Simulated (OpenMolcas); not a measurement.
## Run report: AlClO (charge +1), single-point calculation

The run: single-point calculation of AlClO, charge +1, multiplicity 2. Method and program: HF/STO-3G, UHF (OpenMolcas 26.06).

The geometry is that of the parent species in another charge or spin state. The geometry comes from this level: GFN2-xTB.

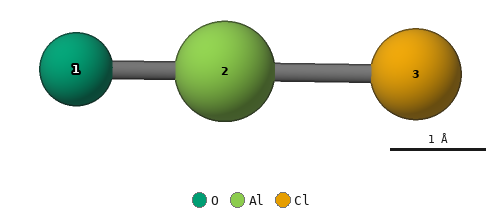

Fig. 1: The input geometry (ball-and-stick view, seen at a tilt; atoms are numbered from 1 in the order of the input). Sticks mark near contacts.

## The input
```
&GATEWAY
 BasLib
 $CurrDir
 Coord
 3
 angstrom
 O        0.107470       1.694260       0.245960
 Al       0.009340       0.147220       0.021380
 Cl      -0.116820      -1.841490      -0.267330
 Basis
 STO-3G
 Group
 NoSym

&SEWARD

&SCF
 UHF
 Charge
 1
 Spin
 2
 Scramble
 0.25
 PrOrbitals
 1 1
```

Run as:
```bash
export MOLCAS_MEM=1860
pymolcas step1.inp > step1.log
```

## Log
```
--- Start Module: gateway ---

                                              &GATEWAY

                       available to each process: 1.9 GB of memory, 1 thread

 Basis Set     1 Label: O.STO-3G
 Basis set is read from library:.
 basistype.tbl is not found

 Basis Set     2 Label: AL.STO-3G
 Basis set is read from library:.
 basistype.tbl is not found

 Basis Set     3 Label: CL.STO-3G
 Basis set is read from library:.
 basistype.tbl is not found

++    Symmetry information:
      ---------------------

                    Character Table for C1

                             E
                    a        1  x, y, xy, Rz, z, xz, Ry, yz, Rx, I
--

++    Basis set information:
      ----------------------

      Basis set label: O.STO-3G.........

      Electronic valence basis set:
      ------------------
      Associated Effective Charge   8.000000 au
      Associated Actual Charge      8.000000 au
      Nuclear Model: Point charge

      Shell  nPrim  nBasis  Cartesian Spherical Contaminant
         s       6       2        X
         p       3       1        X

      Basis set label: AL.STO-3G.........

      Electronic valence basis set:
      ------------------
      Associated Effective Charge  13.000000 au
      Associated Actual Charge     13.000000 au
      Nuclear Model: Point charge

      Shell  nPrim  nBasis  Cartesian Spherical Contaminant
         s       9       3        X
         p       6       2        X

      Basis set label: CL.STO-3G.........

      Electronic valence basis set:
      ------------------
      Associated Effective Charge  17.000000 au
      Associated Actual Charge     17.000000 au
      Nuclear Model: Point charge

      Shell  nPrim  nBasis  Cartesian Spherical Contaminant
         s       9       3        X
         p       6       2        X
--

++    Molecular structure info:
      -------------------------

                    ************************************************
                    **** Cartesian Coordinates / bohr, angstrom ****
                    ************************************************

     Center  Label                x              y              z                     x              y              z
        1      O1               0.203089       3.201687       0.464797              0.107470       1.694260       0.245960
        2      AL2              0.017650       0.278205       0.040402              0.009340       0.147220       0.021380
        3      CL3             -0.220758      -3.479912      -0.505180             -0.116820      -1.841490      -0.267330

                    ***************************************
                    *    InterNuclear Distances / bohr    *
                    ***************************************

               1 O1            2 AL2           3 CL3
    1 O1       0.000000
    2 AL2      2.959940        0.000000
    3 CL3      6.764929        3.804989        0.000000

                    *******************************************
                    *    InterNuclear Distances / angstrom    *
                    *******************************************

               1 O1            2 AL2           3 CL3
    1 O1       0.000000
    2 AL2      1.566333        0.000000
    3 CL3      3.579846        2.013514        0.000000
--

            Nuclear Potential Energy            113.32116476 au

--- Stop Module: gateway /rc=_RC_ALL_IS_WELL_ ---

--- Start Module: seward ---

                                              &SEWARD

                       available to each process: 1.9 GB of memory, 1 thread

               SEWARD will generate:
                  Multipole Moment integrals up to order  2
                  Kinetic Energy integrals
                  Nuclear Attraction integrals (point charge)
                  One-Electron Hamiltonian integrals
                  Velocity integrals
                  Orbital angular momentum around ( -0.0513  -0.8079  -0.1173 )
                  Velocity quadrupole around ( -0.0513  -0.8079  -0.1173 )
                  Two-Electron Repulsion integrals

                   Integrals are discarded if absolute value <: 1.00E-14
                   Integral cutoff threshold is set to       <: 1.00E-16

            Nuclear Potential Energy            113.32116476 au

      Basis set specifications :
      Symmetry species         a
      Basis functions           23

--- Stop Module: seward /rc=_RC_ALL_IS_WELL_ ---

--- Start Module: scf ---

                                                &SCF

                       available to each process: 1.9 GB of memory, 1 thread

++    Input section:
      --------------

      Header of the integral files:

      Cartesian coordinates in angstrom:
      -----------------------------------------------------
      No.  Label        X            Y            Z
      -----------------------------------------------------
       1   O1         0.10747000   1.69426000   0.24596000
       2   AL2        0.00934000   0.14722000   0.02138000
       3   CL3       -0.11682000  -1.84149000  -0.26733000
      -----------------------------------------------------
      Nuclear repulsion energy =  113.32116476
--

++    Orbital specifications:
      -----------------------

      Symmetry species               1
                                     a
      Frozen orbitals                0
      Start temperature = 0.500
      End temperature   = 0.010
      Temperature Factor= 0.460
      Deleted orbitals               0
      Total number of orbitals      23
      Number of basis functions     23
--

      Molecular charge                           1.000

++    Optimization specifications:
      ----------------------------

      SCF Algorithm: Conventional USCF
      D(i)-D(i-1) density differences are used
      Number of density matrices in core                 5
      Maximum number of NDDO SCF iterations            400
      Maximum number of HF SCF iterations              400
      Threshold for SCF energy change             1.00E-09
      Threshold for density matrix                1.00E-04
      Threshold for Fock matrix                   1.50E-04
      Threshold for linear dependence             1.00E-09
      Threshold at which DIIS is turned on        1.50E-01
      Maximum depth in the DIIS procedure                5
      Maximum depth in the BFGS Hessian update          30
      Threshold at which QNR/C2DIIS is turned on  7.50E-02
      Threshold for Norm(delta) (QNR/C2DIIS)      1.00E-03
      All orbitals punched on: UHFORB
--

      Input vectors read from INPORB
      Orbital file label: *Guess orbitals
      Start orbitals are scrambled in order to introduce symmetry breaking

++ Convergence information
                               UHF SCF        iterations: Energy and convergence statistics

Iter     Tot. SCF        One-elec.       Two-elec.     Energy      Max Dij or  Max Fij      DNorm      TNorm      AccCon     Time
         Energy          Energy          Energy        Change      Delta Norm                                                in Sec.
   1  -763.466492168 -1279.200511395   402.412854467   0.00E+00    1.38E-01*   1.14E+01*    9.84E+00   1.08E+02   None         0.
   2  -765.357758604 -1281.083989479   402.405066115  -1.89E+00*   3.28E-01*   4.55E-01*    4.31E+00   1.08E+02   EDIIS        0.
   3  -766.199015674 -1280.565330370   401.045149935  -8.41E-01*   8.24E-01*   3.81E-01*    3.68E+00   1.07E+02   EDIIS        0.
   4  -764.813737340 -1283.308065326   405.173163226   1.39E+00*   1.23E-01*   2.80E-01*    4.30E+00   1.09E+02   EDIIS        0.
   5  -767.133417254 -1282.367383641   401.912801627  -2.32E+00*   2.91E-01*   2.34E-01*    1.99E+00   1.08E+02   EDIIS        0.
   6  -767.277837250 -1281.927596374   401.328594363  -1.44E-01*   6.00E-02*   1.06E-01*    1.25E+00   1.08E+02   EDIIS        0.
   7  -767.284269600 -1281.949217853   401.343783492  -6.43E-03*   2.42E-02*   1.84E-02*    2.84E-01   1.08E+02   EDIIS        0.

       Fermi aufbau procedure completed!
      nOcc(alpha)=   19
      nOcc(beta) =   18

   8  -767.286011525 -1281.937203545   401.330027260  -1.74E-03*   2.41E-02*   3.06E-03*    1.26E-01   1.08E+02   c2DIIS       0.
   9  -767.286408381 -1281.937212762   401.329639621  -3.97E-04*   4.90E-02*   6.91E-03*    1.07E-01   1.08E+02   QNRc2DIIS    0.
  10  -767.287197131 -1281.936965060   401.328603168  -7.89E-04*   2.27E-01*   6.06E-03*    7.96E-02   1.08E+02   QNRc2DIIS    0.
  11  -767.288927141 -1281.934250723   401.324158822  -1.73E-03*   3.41E-02*   3.49E-03*    3.59E-01   1.08E+02   QNRc2DIIS    0.
  12  -767.289096193 -1281.935615148   401.325354195  -1.69E-04*   8.87E-02*   3.34E-03*    5.06E-02   1.08E+02   QNRc2DIIS    0.
  13  -767.289367062 -1281.936719079   401.326187258  -2.71E-04*   1.71E-02*   1.52E-03*    1.33E-01   1.08E+02   QNRc2DIIS    0.
  14  -767.289398746 -1281.937018647   401.326455140  -3.17E-05*   2.14E-02*   8.73E-04*    2.85E-02   1.08E+02   QNRc2DIIS    0.
  15  -767.289422492 -1281.936495224   401.325907971  -2.37E-05*   1.85E-03*   2.26E-04*    3.81E-02   1.08E+02   QNRc2DIIS    0.
  16  -767.289423192 -1281.936593757   401.326005805  -6.99E-07*   2.41E-03*   1.47E-04     3.55E-03   1.08E+02   QNRc2DIIS    0.
  17  -767.289423602 -1281.936739408   401.326151046  -4.10E-07*   4.22E-04    4.57E-05     4.65E-03   1.08E+02   QNRc2DIIS    0.
  18  -767.289423625 -1281.936734108   401.326145722  -2.31E-08*   2.36E-04    1.39E-05     7.87E-04   1.08E+02   QNRc2DIIS    0.
  19  -767.289423630 -1281.936721915   401.326133525  -5.08E-09*   6.79E-05    3.57E-06     4.51E-04   1.08E+02   QNRc2DIIS    0.
  20  -767.289423631 -1281.936722018   401.326133627  -3.80E-10    1.29E-05    9.51E-07     1.37E-04   1.08E+02   QNRc2DIIS    0.

       Convergence after  20 Iterations
--

 *****************************************************************************************************************************
 *                                             SCF/KS-DFT Program, Final results                                             *
 *                                                       Final Results                                                       *
 *****************************************************************************************************************************

::    Total SCF energy                               -767.2894236308
      One-electron energy                           -1281.9367220177
      Two-electron energy                             401.3261336266
      Nuclear repulsion energy                        113.3211647604
      Kinetic energy (interpolated)                   754.6109575662
      Virial theorem                                    1.0168013278
      Total spin, S(S+1)                                0.7583879065
      Total spin, S                                     0.5041851953
      Max non-diagonal density matrix element           0.0000063496
      Max non-diagonal Fock matrix element              0.0000009452

      All orbitals with orbital energies smaller than  E(LUMO)+0.5 are printed

++    Molecular orbitals:
      -------------------

      Title: UHF orbitals (alpha)

      Molecular orbitals for symmetry species 1: a

          Orbital            1         2         3         4         5         6         7         8         9        10
          Energy         -103.9463  -58.2553  -20.5835  -10.6283   -8.0715   -8.0665   -8.0662   -5.1758   -3.4082   -3.4029
          Occ. No.          1.0000    1.0000    1.0000    1.0000    1.0000    1.0000    1.0000    1.0000    1.0000    1.0000

          Orbital           11        12        13        14        15        16        17        18        19        20
          Energy           -3.4009   -1.5839   -1.2600   -0.8287   -0.7881   -0.7401   -0.7051   -0.6536   -0.6508   -0.0754
          Occ. No.          1.0000    1.0000    1.0000    1.0000    1.0000    1.0000    1.0000    1.0000    1.0000    0.0000

          Orbital           21        22
          Energy            0.0069    0.0189
          Occ. No.          0.0000    0.0000

--

      All orbitals with orbital energies smaller than  E(LUMO)+0.5 are printed

++    Molecular orbitals:
      -------------------

      Title: UHF orbitals (beta)

      Molecular orbitals for symmetry species 1: a

          Orbital            1         2         3         4         5         6         7         8         9        10
          Energy         -103.9463  -58.2561  -20.5556  -10.6284   -8.0723   -8.0663   -8.0662   -5.1773   -3.4095   -3.4030
          Occ. No.          1.0000    1.0000    1.0000    1.0000    1.0000    1.0000    1.0000    1.0000    1.0000    1.0000

          Orbital           11        12        13        14        15        16        17        18        19        20
          Energy           -3.4010   -1.4100   -1.2607   -0.7527   -0.6888   -0.6776   -0.6532   -0.6439   -0.1044   -0.0619
          Occ. No.          1.0000    1.0000    1.0000    1.0000    1.0000    1.0000    1.0000    1.0000    0.0000    0.0000

          Orbital           21        22
          Energy            0.0178    0.1494
          Occ. No.          0.0000    0.0000

--

++    Molecular charges:
      ------------------

      Mulliken charges per centre and basis function type
      ---------------------------------------------------

                            O1                      AL2                     CL3
                     alpha        beta       alpha        beta       alpha        beta
      1s           1.9849      1.9690      2.3617      2.4045      2.9977      2.9973
      2px          0.9329      0.8912      1.1004      1.1245      1.9653      1.9660
      2pz          0.9494      0.0319      1.0849      1.0489      1.9586      1.9511
      2py          0.7703      0.6840      1.2047      1.2268      1.6892      1.7049
      Total        4.6375      3.5761      5.7517      5.8047      8.6108      8.6193
      Total              8.2136                 11.5564                 17.2300

      Charge           -0.2136                  1.4436                 -0.2300

      Total electronic charge=   37.000000

      Total            charge=    1.000000
--

++    Molecular orbitals:
      -------------------

      Title: Natural orbitals

      Molecular orbitals for symmetry species 1: a

          Orbital            1         2         3         4         5         6         7         8         9        10
          Energy         -103.9463  -58.2547  -20.5604  -10.6283   -8.0719   -8.0664   -8.0662   -5.1764   -3.4085   -3.3897
          Occ. No.          2.0000    2.0000    2.0000    2.0000    2.0000    2.0000    2.0000    2.0000    2.0000    2.0000

          Orbital           11        12        13        14        15        16        17        18        19        20
          Energy           -3.4019   -1.2598   -0.8104   -0.6561   -0.6672   -1.2978   -0.7065   -0.8591   -0.4099    0.0207
          Occ. No.          2.0000    2.0000    2.0000    2.0000    2.0000    1.9999    1.9989    1.9970    1.0000    0.0030

          Orbital           21        22        23
          Energy            0.0180    0.4361    0.0230
          Occ. No.          0.0011    0.0001    0.0000

--

++    Molecular properties:
      ---------------------

      Charge (e):
                      =    1.0000
      Dipole Moment (debye):
      Origin of the operator (angstrom)=   -0.0271   -0.4275   -0.0621
                   X=  2.2268E-01               Y=  3.5097E+00               Z=  5.0954E-01           Total=  3.5534E+00
      Center of Charge (angstrom)
                     X=    0.01923732               Y=    0.30317315               Z=    0.04402416
      Quadrupole Moment (debye*angstrom):
      Origin of the operator (angstrom)=   -0.0271   -0.4275   -0.0621
                  XX= -2.1419E+01              XY= -4.0297E-01              XZ=  7.1333E-02              YY= -2.7434E+01
                  YZ= -1.0251E+00              ZZ= -2.0579E+01
      In traceless form (debye*angstrom)
                  XX=  2.5875E+00              XY= -6.0446E-01              XZ=  1.0700E-01              YY= -6.4355E+00
                  YZ= -1.5376E+00              ZZ=  3.8480E+00
--

--- Stop Module: scf /rc=_RC_ALL_IS_WELL_ ---

.##################.
.# Happy landing! #.
.##################.

    Timing: Wall=1.08 User=0.74 System=0.28
```

## Results in brief

```json
{"quantity": "outcome", "value": "converged"}
{"quantity": "total energy", "value": "−767.289424 hartree"}
{"quantity": "basis functions", "value": "23"}
{"quantity": "⟨S²⟩", "value": "0.758"}
{"quantity": "hardware", "value": "1 thread of Intel Xeon (Granite Rapids), 64 GiB of memory available, shared host"}
{"quantity": "wall time", "value": "1.3 s"}
{"quantity": "peak memory", "value": "0.37 GiB"}
```
